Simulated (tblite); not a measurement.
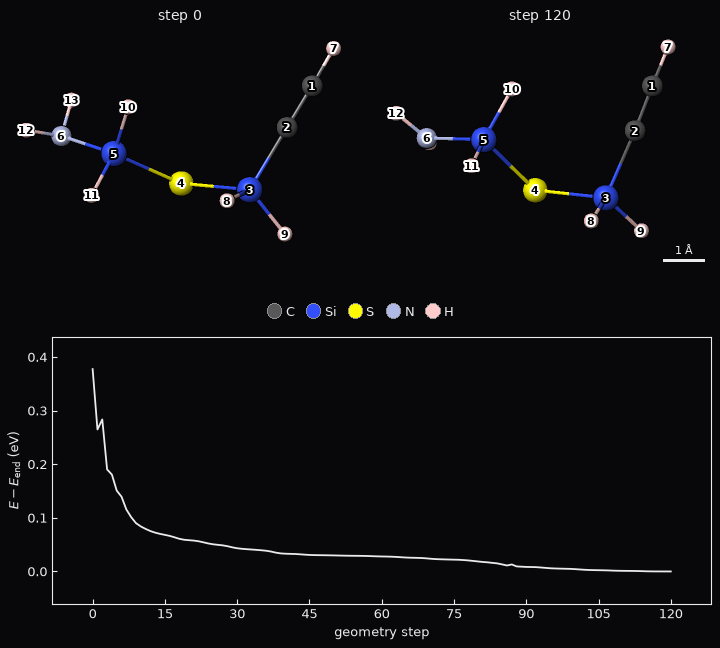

First and last geometry of a relaxation of C2H7NSSi2, with the history of the run. The picture is a ball-and-stick view, seen at a tilt.

The calculation used GFN2-xTB geometry optimisation, gas phase in tblite. 

> What do the curves and the structures tell?

It converged. The largest move after the best rigid fit is that of H13, 1.09 Å. Largest moves by element: H 1.09 Å, C 0.57 Å, Si 0.43 Å, N 0.31 Å, S 0.23 Å. Near-neighbour distances that change, for instance: Si5–N6 1.799 → 1.710 Å, N6–H12 1.047 → 1.005 Å, Si3–S4 2.185 → 2.147 Å, C2–Si3 1.812 → 1.848 Å. Among the angles between lasting bonds that change: Si5–N6–H12 107.4° → 120.4°, Si5–N6–H13 109.4° → 119.4°, N6–Si5–H10 110.0° → 117.4°. Among other motions, groups turn about Si3–S4 by about 30°. Over 120 geometry steps the energy falls by 0.377 eV.

The GFN2-xTB geometry optimisation behind this (13 atoms in its input) took 0.87 s (wall time) on one thread of Arm Neoverse V1, with a peak memory of 0.18 GiB. The host was shared with other jobs.
